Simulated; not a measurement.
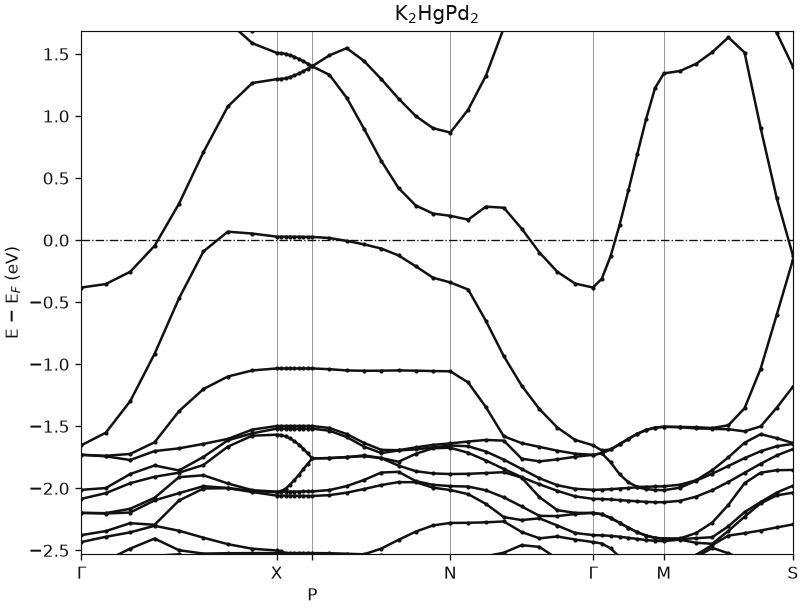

(Drawn from a calculation with the program.)

Band structure. Energies are counted from the Fermi level. The path runs straight from each named point to the next.

**What lattice type does the k path imply?**

A body-centred tetragonal lattice: the path Γ–X–P–N–Γ–M–S runs through the special points of its Brillouin zone.

Input of the run:

```
crystal:
  lattice:
    - [0.0, 4.030902, 0.0]
    - [4.030902, 0.0, 0.0]
    - [2.015451, 2.015451, -7.849652]
  atoms:
    - { symbol: K, position: [0.325, 0.325, 0.35] }
    - { symbol: K, position: [0.675, 0.675, 0.65] }
    - { symbol: Pd, position: [0.147, 0.147, 0.706] }
    - { symbol: Pd, position: [0.853, 0.853, 0.294] }
    - { symbol: Hg, position: [0.0, 0.0, 0.0] }
  symmetry: { tolerance: 0.0003 }
kpoints:
  mp_grid: { grid: [9, 9, 5], shift: [0, 0, 0] }
  band_path:
    path:
      - [0.0, 0.0, 0.0]
      - [0.5, 0.5, 0.5]
      - [0.5, 0.5, 0.25]
      - [0.0, 0.5, 0.0]
      - [0.0, 0.0, 0.0]
      - [0.0, 0.0, -0.5]
      - [0.0, 0.46703799, -0.266481]
    npoints: 8
magnetization:
  spin_polarized: false
scf:
  occupations: { method: fermi_dirac }
  lower_state_search: "off"
  max_iter: 200
hamiltonian:
  pseudopotentials: { kind: paw }
  xc: pbe
basis:
  ecutwfc: 420
  fft_grid_basis: typed
output:
  forces: true
  stress: true
  eigenvalues: true
  bader: true
  populations: true
  elf: true
  write_potential: true
  volumetric_format: npy
  dos:
    e_range: [-12, 8]
    de: 0.05
    projected: { site_lists: { Hg: [Hg], K: [K], Pd: [Pd] } }
checkpoint:
  read: saved_state
```

**Is there a gap at the Fermi level?**

A metal: bands cross the Fermi level along this path.

**By band count a gap could open at this filling. What closes it?**

The last band that the electron count would fill rises to 0.07 eV above the Fermi level between Γ and X, leaving holes there, and the next band dips to 0.38 eV below it at Γ, holding electrons: an overlap of 0.45 eV.

The structure was built from a prototype or by substitution, so it need not be a known phase. The atoms aren't at rest in this cell (largest force 3.9 eV/Å), so the relaxed material can differ. The cell is at 16 GPa in this functional. Spin-orbit coupling is left out, which matters for Hg.

Cost: the run behind this (5 atoms in its input) needed 70 s of wall time on one thread (processor not recorded). The program was a development build.
